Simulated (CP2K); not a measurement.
# CH5AlO (SMILES [CH3][AlH][OH]): PBE0/TZV2P-MOLOPT-PBE0-GTH (core potential)

What is the energy change on altering one bond length of CH5AlO at PBE0/TZV2P-MOLOPT-PBE0-GTH (core potential)? 

The results are computed with CP2K 2026.2.

1 further run of the same task is left out (set aside as unsound or not needed).

### 1 The molecule

CH5AlO: 8 atoms, total charge 0, spin state singlet. As SMILES, `[CH3][AlH][OH]`. The coordinates come from a PBE0-D4/def2-TZVP relaxation. This is one conformer, not always the lowest.

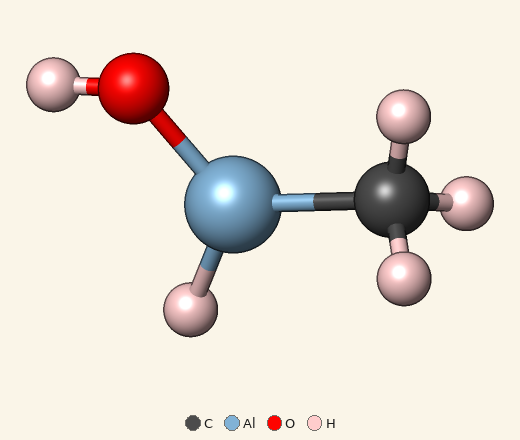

Viewed from a chosen angle; carbon dark grey, aluminium light blue, oxygen red, hydrogen pink.

### 2 The energy at PBE0/TZV2P-MOLOPT-PBE0-GTH (core potential)

molecule.inp reads:

```
&FORCE_EVAL
    METHOD QUICKSTEP
    &DFT
        BASIS_SET_FILE_NAME BASIS_MOLOPT_UZH
        BASIS_SET_FILE_NAME BASIS_ADMM_UZH
        POTENTIAL_FILE_NAME POTENTIAL_UZH
        # Quickstep
        &QS
            METHOD GPW
            EPS_DEFAULT 1.0E-10
        &END QS
        # plane-wave cutoff in Ry
        &MGRID
            CUTOFF 400
            REL_CUTOFF 50
            NGRIDS 4
        &END MGRID
        # cluster boundary conditions
        &POISSON
            PERIODIC NONE
            POISSON_SOLVER MULTIPOLE
        &END POISSON
        # SCF settings
        &SCF
            SCF_GUESS ATOMIC
            EPS_SCF 1.0E-06
            MAX_SCF 150
            ADDED_MOS 5
            &DIAGONALIZATION
                ALGORITHM STANDARD
            &END DIAGONALIZATION
            &MIXING
                METHOD DIRECT_P_MIXING
                ALPHA 0.4
            &END MIXING
        &END SCF
        # exchange and correlation
        &XC
            &XC_FUNCTIONAL
                &PBE
                    SCALE_X 0.75
                    SCALE_C 1.0
                &END PBE
            &END XC_FUNCTIONAL
            &HF
                FRACTION 0.25
                &SCREENING
                    EPS_SCHWARZ 1.0E-09
                &END SCREENING
                &MEMORY
                    MAX_MEMORY 1050
                &END MEMORY
            &END HF
        &END XC
        &AUXILIARY_DENSITY_MATRIX_METHOD
            ADMM_TYPE ADMMS
            EXCH_CORRECTION_FUNC PBEX
        &END AUXILIARY_DENSITY_MATRIX_METHOD
        # extra output
        &PRINT
            &MOMENTS
                PERIODIC F
                REFERENCE COM
                MAX_MOMENT 1
            &END MOMENTS
            &MO ON
                ENERGIES T
                OCCUPATION_NUMBERS T
                NDIGITS 6
                &EACH
                    QS_SCF 0
                &END EACH
                ADD_LAST NUMERIC
            &END MO
            &HIRSHFELD OFF
            &END HIRSHFELD
        &END PRINT
    &END DFT
    &SUBSYS
        # vacuum box
        &CELL
            ABC 10.2 11.3 9.2
            PERIODIC NONE
        &END CELL
        &COORD
            C      4.209400     6.849500     4.765800
            Al     5.567000     5.473100     4.596800
            O      5.531900     4.190900     5.713500
            H      4.662200     7.821800     4.986000
            H      3.495900     6.622700     5.561000
            H      3.651600     6.972300     3.831900
            H      6.704100     5.472800     3.486500
            H      6.168500     3.478200     5.696200
        &END COORD
        &KIND C
            BASIS_SET ORB TZV2P-MOLOPT-PBE0-GTH-q4
            BASIS_SET AUX_FIT admm-tzp-q4
            POTENTIAL GTH-PBE0-q4
        &END KIND
        &KIND Al
            BASIS_SET ORB TZV2P-MOLOPT-PBE0-GTH-q3
            BASIS_SET AUX_FIT admm-tzp-q3
            POTENTIAL GTH-PBE0-q3
        &END KIND
        &KIND O
            BASIS_SET ORB TZV2P-MOLOPT-PBE0-GTH-q6
            BASIS_SET AUX_FIT admm-tzp-q6
            POTENTIAL GTH-PBE0-q6
        &END KIND
        &KIND H
            BASIS_SET ORB TZV2P-MOLOPT-PBE0-GTH-q1
            BASIS_SET AUX_FIT admm-tzp-q1
            POTENTIAL GTH-PBE0-q1
        &END KIND
    &END SUBSYS
&END FORCE_EVAL

&GLOBAL
    PROJECT_NAME molecule
    RUN_TYPE ENERGY
    PRINT_LEVEL MEDIUM
&END GLOBAL
```

The run is started by

```sh
$ OMP_NUM_THREADS=1 cp2k.psmp -i molecule.inp > molecule.out 2>&1
```

Output:

```text
CP2K| version string:                                       CP2K version 2026.2
[...]
 GLOBAL| Method name                                                        CP2K
[...]
 GLOBAL| Run type                                                         ENERGY
[...]
 DFT| Spin restricted Kohn-Sham (RKS) calculation                            RKS
 DFT| Multiplicity                                                             1
[...]
 DFT| Charge                                                                   0
[...]
 FUNCTIONAL| PBE:
 QS| Method:                                                                 GPW
[...]
 QS| Density cutoff [a.u.]:                                                200.0
[...]
 QS| Relative density cutoff [a.u.]:                                        25.0
[...]
                             - Atoms:                                          8
[...]
                             - Spherical basis functions:                    157
[...]
 Number of electrons:                                                         18
[...]
     1 P_Mix/Diag. 0.40E+00    3.3     3.13705947       -24.7299297482 -2.47E+01
[...]
    16 DIIS/Diag.  0.64E-06    2.2     0.00000024       -26.7739482137 -4.69E-12
  *** SCF run converged in    16 steps ***
[...]
  Overlap energy of the core charge distribution:               0.00000100692375
  Self energy of the core charge distribution:                -66.96873673402148
  Core Hamiltonian energy:                                     19.68146346670265
  Hartree energy:                                              28.35209551107639
  Exchange-correlation energy:                                 -6.03178154619144
  Hartree-Fock Exchange energy:                                -1.80698991815237
  Total energy:                                               -26.77394821366249
[...]
                     Mulliken Population Analysis
 #  Atom  Element  Kind  Atomic population                           Net charge
       1     C        1          4.405393                             -0.405393
       2     Al       2          2.327318                              0.672682
       3     O        3          6.504013                             -0.504013
       4     H        4          0.936540                              0.063460
       5     H        4          0.927068                              0.072932
       6     H        4          0.936052                              0.063948
       7     H        4          1.086120                             -0.086120
       8     H        4          0.877496                              0.122504
 # Total charge                             18.000000                 -0.000000
[...]
  Dipole moment [Debye]
    X=  0.4847305E+00 Y=  0.1028551E-02 Z= -0.4780005E+00  Total=      0.6807711
 ENERGY| Total FORCE_EVAL ( QS ) energy [hartree]            -26.773948213662489
[...]
```

It took 38 s on 1 thread of Arm Neoverse V2, shared host; peak memory 0.99 GiB.

### 3 The distorted shape, same level

qs.inp reads:

```
&GLOBAL
 PROJECT_NAME qs
 RUN_TYPE ENERGY
 PRINT_LEVEL MEDIUM
&END

&FORCE_EVAL
 METHOD Quickstep
 &DFT
  BASIS_SET_FILE_NAME BASIS_MOLOPT_UZH
  BASIS_SET_FILE_NAME BASIS_ADMM_UZH
  POTENTIAL_FILE_NAME POTENTIAL_UZH
  &QS
   METHOD GPW
   EPS_DEFAULT 1.0E-10
  &END
  ! plane-wave cutoff in Ry
  &MGRID
   CUTOFF 400
   REL_CUTOFF 50
   NGRIDS 4
  &END
  &POISSON
   PERIODIC NONE
   POISSON_SOLVER MULTIPOLE
  &END
  ! self-consistent field
  &SCF
   SCF_GUESS ATOMIC
   EPS_SCF 1.0E-06
   MAX_SCF 40
   &OT
    MINIMIZER CG
    PRECONDITIONER FULL_SINGLE_INVERSE
   &END
   &OUTER_SCF
    EPS_SCF 1.0E-06
    MAX_SCF 8
   &END
  &END
  &XC
   &XC_FUNCTIONAL
    &PBE
     SCALE_X 0.75
     SCALE_C 1.0
    &END
   &END
   &HF
    FRACTION 0.25
    &SCREENING
     EPS_SCHWARZ 1.0E-09
    &END
    &MEMORY
     MAX_MEMORY 1050
    &END
   &END
  &END
  &AUXILIARY_DENSITY_MATRIX_METHOD
   ADMM_TYPE ADMMS
   EXCH_CORRECTION_FUNC PBEX
  &END
  ! extra output
  &PRINT
   &MOMENTS
    PERIODIC F
    REFERENCE COM
    MAX_MOMENT 1
   &END
   &MO_CUBES
    NLUMO 5
    NHOMO -1
    WRITE_CUBE F
   &END
   &HIRSHFELD OFF
   &END
  &END
 &END
 &SUBSYS
  ! box in angstrom
  &CELL
   ABC 10.2 11.5 9.2
   PERIODIC NONE
  &END
  &COORD
   C     -0.845830     0.836333    -0.103935
   Al     0.511770    -0.540067    -0.272935
   O      0.476670    -1.822267     0.843765
   H     -0.325100     1.954500     0.149300
   H     -1.559330     0.609533     0.691265
   H     -1.403630     0.959133    -1.037835
   H      1.648870    -0.540367    -1.383235
   H      1.113270    -2.534967     0.826465
  &END
  &TOPOLOGY
   &CENTER_COORDINATES
   &END
  &END
  &KIND C
   BASIS_SET ORB TZV2P-MOLOPT-PBE0-GTH-q4
   BASIS_SET AUX_FIT admm-tzp-q4
   POTENTIAL GTH-PBE0-q4
  &END
  &KIND Al
   BASIS_SET ORB TZV2P-MOLOPT-PBE0-GTH-q3
   BASIS_SET AUX_FIT admm-tzp-q3
   POTENTIAL GTH-PBE0-q3
  &END
  &KIND O
   BASIS_SET ORB TZV2P-MOLOPT-PBE0-GTH-q6
   BASIS_SET AUX_FIT admm-tzp-q6
   POTENTIAL GTH-PBE0-q6
  &END
  &KIND H
   BASIS_SET ORB TZV2P-MOLOPT-PBE0-GTH-q1
   BASIS_SET AUX_FIT admm-tzp-q1
   POTENTIAL GTH-PBE0-q1
  &END
 &END
&END
```

The run is started by

```sh
$ OMP_NUM_THREADS=1 cp2k.psmp qs.inp > qs.out
```

Output, cut to the lines that bear on the results:

```text
CP2K| version string:                                       CP2K version 2026.2
[...]
 GLOBAL| Method name                                                        CP2K
[...]
 GLOBAL| Run type                                                         ENERGY
[...]
 DFT| Spin restricted Kohn-Sham (RKS) calculation                            RKS
 DFT| Multiplicity                                                             1
[...]
 DFT| Charge                                                                   0
[...]
 FUNCTIONAL| PBE:
 QS| Method:                                                                 GPW
[...]
 QS| Density cutoff [a.u.]:                                                200.0
[...]
 QS| Relative density cutoff [a.u.]:                                        25.0
[...]
                             - Atoms:                                          8
[...]
                             - Spherical basis functions:                    157
[...]
 Number of electrons:                                                         18
[...]
     1 OT CG       0.80E-01    3.6     0.11687139       -24.7076909721 -2.47E+01
[...]
    35 OT CG       0.71E-01    2.4     0.00000076       -26.7616206701 -6.03E-11
  *** SCF run converged in    35 steps ***
[...]
  Overlap energy of the core charge distribution:               0.00000069992773
  Self energy of the core charge distribution:                -66.96873673402148
  Core Hamiltonian energy:                                     19.53878673580299
  Hartree energy:                                              28.45587405857095
  Exchange-correlation energy:                                 -5.99403273205789
  Hartree-Fock Exchange energy:                                -1.79351269836572
  Total energy:                                               -26.76162067014342
[...]
                     Mulliken Population Analysis
 #  Atom  Element  Kind  Atomic population                           Net charge
       1     C        1          4.418519                             -0.418519
       2     Al       2          2.329484                              0.670516
       3     O        3          6.504457                             -0.504457
[...]
  Dipole moment [Debye]
    X=  0.4478746E+00 Y= -0.7583385E-01 Z= -0.4936477E+00  Total=      0.6708431
[...]
 HOMO - LUMO gap [eV] :    7.581686
 ENERGY| Total FORCE_EVAL ( QS ) energy [hartree]            -26.761620670143415
[...]
```

It took 2.3 min on 1 thread of Arm Neoverse V2, shared host; peak memory 1 GiB.

### 4 Results

At PBE0/TZV2P-MOLOPT-PBE0-GTH (core potential):

| quantity | value |
| --- | --- |
| first shape: total energy | -26.77395 Eh |
| first shape: dipole moment | 0.68 D |
| first shape: HOMO energy | -8.00 eV |
| first shape: LUMO energy | -0.42 eV |
| first shape: HOMO–LUMO gap | 7.58 eV |
| distorted shape: total energy | -26.76162 Eh |
| distorted shape: dipole moment | 0.67 D |
| distorted shape: HOMO energy | -8.01 eV |
| distorted shape: LUMO energy | -0.43 eV |
| distorted shape: HOMO–LUMO gap | 7.58 eV |
| energy change with the C1–H4 bond stretched from 1.095 to 1.259 Å | 0.335 eV |

**Reading.** With the C1–H4 bond stretched from 1.095 to 1.259 Å the energy rises by 0.34 eV (7.7 kcal/mol).
